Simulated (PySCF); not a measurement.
## HCl: geometry relaxation

The run: geometry relaxation of HCl. Method and program: RKS PBE0-D4/def2-TZVP, density fitting (PySCF 2.14.0).

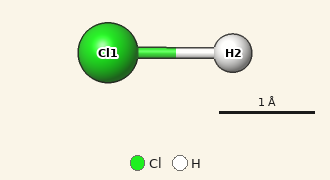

The input geometry (ball-and-stick view, seen on its broad side; atoms are numbered from 1 in the order of the input). Bond lengths as drawn: Cl–H 1.31 Å.

## Input file
```python
import json, numpy as np
from pyscf import gto, scf, dft, mp, cc
EV, BOHR = 27.211386245988, 0.529177210903
mol = gto.M(atom="""
Cl 1.137522 -3.016188 -2.669496
H 0.780580 -2.070706 -1.831599
""", basis="def2-tzvp", charge=0, spin=0, max_memory=7225, verbose=0)
def mean_field(mol, dm=None):
    mf = dft.RKS(mol, xc="pbe0").density_fit()
    mf.conv_tol = 1e-9; mf.grids.level = 4
    mf.kernel(dm0=dm)
    if not mf.converged: mf = mf.newton().run(mf.mo_coeff, mf.mo_occ)
    assert mf.converged
    return mf
def d4(mol):
    from pyscf.dispersion.dftd4 import DFTD4Dispersion
    real = gto.M(atom=[(mol.atom_pure_symbol(i), mol.atom_coord(i)) for i in range(2)], unit='B', charge=mol.charge, spin=None, basis='def2-svp', verbose=0)
    r = DFTD4Dispersion(real, xc="pbe0", atm=True).get_dispersion(grad=True); return r["energy"], r["gradient"]
def energy_and_gradient(mol, dm=None):
    mf = mean_field(mol, dm); e, g = d4(mol)
    return mf, (mf.e_tot + e) * EV, (mf.nuc_grad_method().kernel()[:2] + g) * EV / BOHR
out = {}
# rational-function steps on a BFGS-updated Hessian; the first Hessian (eV/A^2) comes from GFN2-xTB
H = np.load("h0.npy"); x = mol.atom_coords(unit="A").ravel(); dm = old = None; trust = 0.2; steps = []
for it in range(90):
    mol.set_geom_(x.reshape(-1, 3), unit="A"); mf, e, g = energy_and_gradient(mol, dm); g = g.ravel(); dm = mf.make_rdm1()
    print(f"relax step {it + 1}: E = {e:.6f} eV, largest force component {abs(g).max():.4f} eV/A", flush=True); steps.append([e, x.reshape(-1, 3).tolist(), (-g).reshape(-1, 3).tolist()])
    if abs(g).max() < 0.008: out['converged'] = True; break
    if old is not None:
        s, z = x - old[0], g - old[1]
        if s @ z > 1e-8: H = H + np.outer(z, z) / (s @ z) - np.outer(H @ s, H @ s) / (s @ H @ s)
        trust = max(0.03, trust / 2) if e > old[2] + 1e-4 else min(0.35, trust * 1.3)
    w, V = np.linalg.eigh(H); w = np.maximum(abs(w), 0.08); f = V.T @ g; M = np.diag(np.append(w, 0.0)); M[-1, :-1] = M[:-1, -1] = f
    dx = V @ (-f / (w - np.linalg.eigvalsh(M)[0])); big = np.linalg.norm(dx.reshape(-1, 3), axis=1).max(); dx *= min(1, trust / big)
    old = (x, g, e); x = x + dx
out.update(energy=e, forces=steps[-1][2], positions=steps[-1][1], steps=steps)
out['s2'] = mf.spin_square()[0]; out['nelec'] = mol.nelec
print(f"Total energy {out['energy']:.6f} eV, <S^2> {out['s2']:.4f}")
json.dump(out, open("out.json", "w"), default=float)
```

Run on 4 threads of Intel Xeon, 31 GiB of memory available, shared host.

Launch command:
```bash
OMP_NUM_THREADS=4 python run.py
```

## What the program printed
```
relax step 1: E = -12535.304048 eV, largest force component 0.7213 eV/A
relax step 2: E = -12535.314590 eV, largest force component 0.5022 eV/A
relax step 3: E = -12535.321505 eV, largest force component 0.0442 eV/A
relax step 4: E = -12535.321563 eV, largest force component 0.0024 eV/A
```

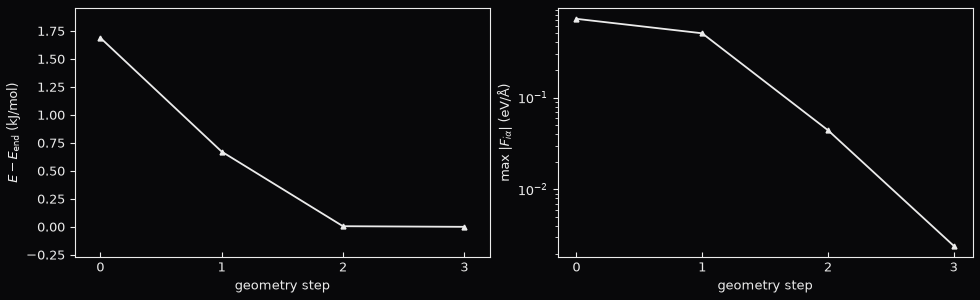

Progress of the relaxation, step by step (the first geometry is step 0 here and step 1 in the log).

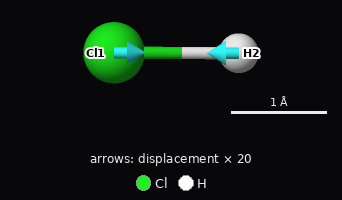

The starting structure with the displacements as teal arrows, magnified 20 times (ball-and-stick view, seen at a tilt). The two geometries are laid on each other by the best rigid fit. The largest moves after the best rigid fit, 0.017 Å, are those of Cl1 and H2. Largest moves by element: H 0.017 Å, Cl 0.017 Å. Among the contacts that change: Cl1–H2 1.313 → 1.279 Å. After 3 geometry steps the energy has fallen by 1.69 kJ/mol. The largest force component goes from 0.72 to 0.0024 eV/Å. (Atoms are counted from 1 in the order of the input.)

```
Total energy -12535.321563 eV, <S^2> 0.0000
```

## Trajectory as extended XYZ (Å, eV, eV/Å), 4 frames, from step=1 to step=4
```
2
Properties=species:S:1:pos:R:3:forces:R:3 step=1 energy=-12535.30405
Cl    1.1375   -3.0162   -2.6695   -0.2723   0.7213   0.6392
H     0.7806   -2.0707   -1.8316    0.2723  -0.7213  -0.6392
2
Properties=species:S:1:pos:R:3:forces:R:3 step=2 energy=-12535.31459
Cl    1.1302   -2.9966   -2.6522    0.1897  -0.5022  -0.4451
H     0.7879   -2.0903   -1.8489   -0.1897   0.5022   0.4451
2
Properties=species:S:1:pos:R:3:forces:R:3 step=3 energy=-12535.32150
Cl    1.1332   -3.0046   -2.6592   -0.0167   0.0442   0.0392
H     0.7849   -2.0823   -1.8418    0.0167  -0.0442  -0.0392
2
Properties=species:S:1:pos:R:3:forces:R:3 step=4 energy=-12535.32156
Cl    1.1330   -3.0040   -2.6586   -0.0009   0.0024   0.0022
H     0.7851   -2.0829   -1.8422    0.0009  -0.0024  -0.0022
```

## Results in brief

| quantity | value |
| --- | --- |
| outcome | converged |
| total energy | −12535.3216 eV |
| largest force (length of the vector) at the end | 0.003 eV/Å |
| wall time | 2.2 s (CPU time 6.4 s) |
| peak memory | 0.35 GiB |
